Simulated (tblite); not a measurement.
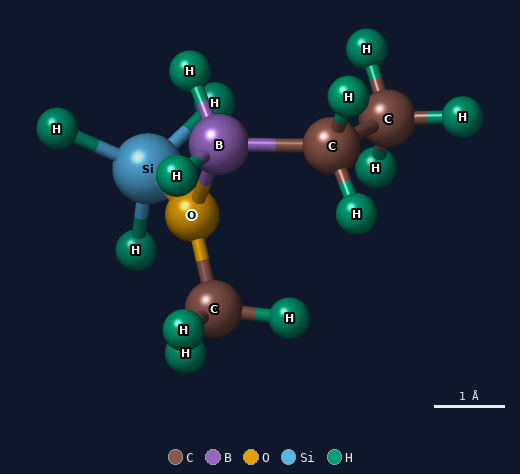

**Figure 1.** The input geometry (ball-and-stick view, seen at a tilt).

# C3H13BOSi: frequency calculation

System: C3H13BOSi.
Method: GFN2-xTB harmonic vibrations, gas phase (tblite 0.8.0).

It belongs to a series of runs on one base structure; here: H on B replaced by C2H5.

**Input file**
```
{"job": {"kind": "ir", "xc": "GFN2-xTB", "basis": "xTB"}, "charge": 0, "multiplicity": 1}
C      1.933146     0.661170    -0.551071
C      1.488732    -0.793568    -0.394865
B      0.303894    -1.029260     0.685740
O     -0.987677    -0.096477     0.254091
C     -1.563509    -0.446755    -0.980341
Si    -1.436175     1.152040     1.247715
H      2.251827     1.062693     0.408936
H      2.766062     0.749558    -1.249864
H      1.118887     1.284027    -0.924037
H      2.351941    -1.378775    -0.067453
H      1.228123    -1.184152    -1.383928
H     -0.133033    -2.137439     0.693330
H      0.562213    -0.611309     1.771465
H     -0.864923    -0.228600    -1.789497
H     -2.488846     0.105887    -1.143575
H     -1.772115    -1.517848    -0.976663
H     -1.880466     0.570269     2.508186
H     -2.560832     1.758583     0.525429
H     -0.327051     2.089206     1.358941
```

The first line tells a small driver script what to run in tblite; the rest is the geometry in Å.

Command:
```bash
OMP_NUM_THREADS=1 python <driver script> task.json out
```

**Log**
```
mode    cm-1     km/mol
  1      51.2      3.15
  2      71.7      0.38
  3      90.2      2.32
  4     129.3      0.66
  5     186.6      1.05
  6     219.6      0.97
  7     224.3      8.26
  8     263.8      1.57
  9     331.5      9.84
 10     387.3      4.69
 11     451.7     28.26
 12     579.7     33.20
 13     610.9     38.06
 14     715.0    219.64
 15     730.2     31.73
 16     756.7    240.67
 17     776.3    230.86
 18     806.4     22.24
 19     820.5    267.53
 20     857.9     26.20
 21     923.4      7.75
 22     989.8     32.79
 23    1059.0     15.69
 24    1077.9    141.07
 25    1098.0      8.74
 26    1103.9    137.21
 27    1124.8      1.38
 28    1174.5     62.04
 29    1231.0     75.29
 30    1258.1      8.78
 31    1316.6      1.06
 32    1411.3      2.44
 33    1414.4      2.50
 34    1458.9      1.88
 35    1484.2      9.48
 36    1517.6      1.30
 37    1520.6      0.67
 38    1524.2      1.90
 39    2227.1    305.13
 40    2313.8    236.78
 41    2325.4    141.45
 42    2437.0    287.75
 43    2454.6    203.15
 44    2933.2     87.54
 45    2969.3     19.01
 46    2983.0    143.16
 47    2986.5     11.96
 48    2992.6     69.57
 49    2997.9     16.25
 50    2999.5     24.85
 51    3023.0     49.47
```

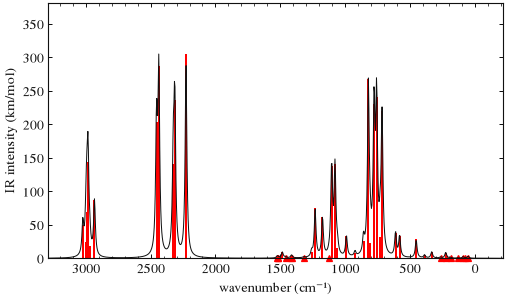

**Figure 2.** Harmonic infrared spectrum, unscaled: sticks (degenerate modes added up, dark ones marked on the axis) with a Lorentzian envelope of 16 cm⁻¹ full width, scaled to the tallest stick. 51 modes from 51 to 3023 cm⁻¹, none imaginary. The strongest line is at 2227 cm⁻¹ (305 km/mol).

**Key numbers**

```csv
quantity,value
outcome,converged
total energy,−547.5146 eV
zero-point energy,96.3420 kcal/mol
hardware,"1 CPU thread, shared host"
wall time,0.95 s
peak memory,0.18 GiB
```

Hardware: one thread of Arm Neoverse N1. The machine was shared with other jobs.
